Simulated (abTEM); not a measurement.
# High-resolution microscope picture of Ta₂N along [100]

Ta₂N, trigonal, space group P3̄m1 (No. 164), with a = 3.122 Å and c = 4.856 Å. Simulated picture (abTEM, multislice) for a parallel beam of 100 keV electrons through 12 Å of crystal, with a spherical aberration of 10 µm and a 35 mrad aperture. Underfocus counts as positive. On the right, the intensity at the marked columns in five pictures at separate settings of the focus.

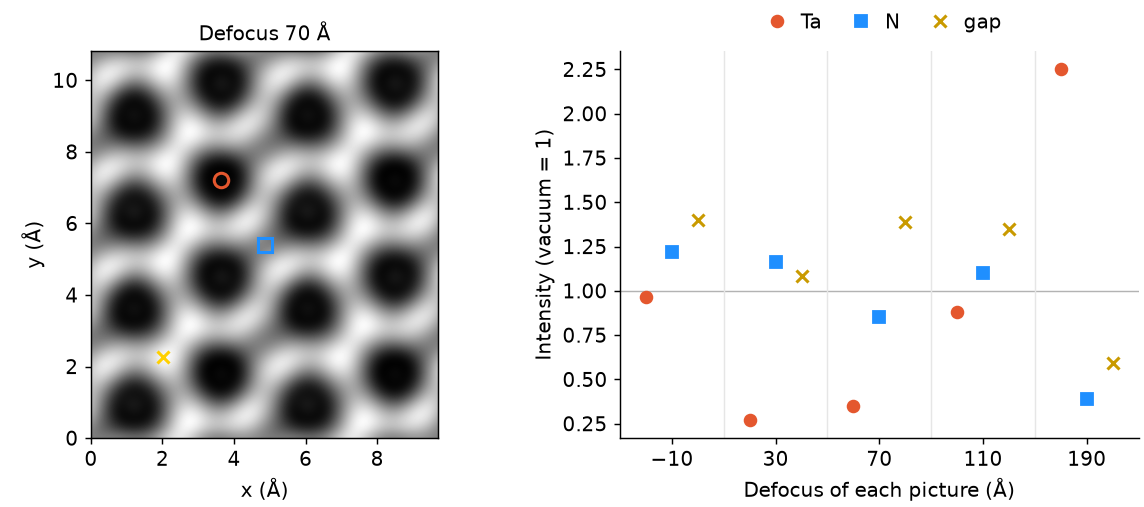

The Ta column is dark at a defocus of 30 Å (0.27 of the vacuum level) and bright at 190 Å (2.25). Whether atoms look dark or bright is a matter of focus, which is why such pictures are read beside a simulation. In the picture shown, the darkest of these places is the Ta column (0.35) and the brightest the gap (1.39). The structure is taken as given: this run doesn't tell whether it is the form that the compound takes at room conditions.

Measured cost: 5 s on 1 thread of Arm Neoverse V1, shared host (abTEM, HRTEM image, Ta2N).
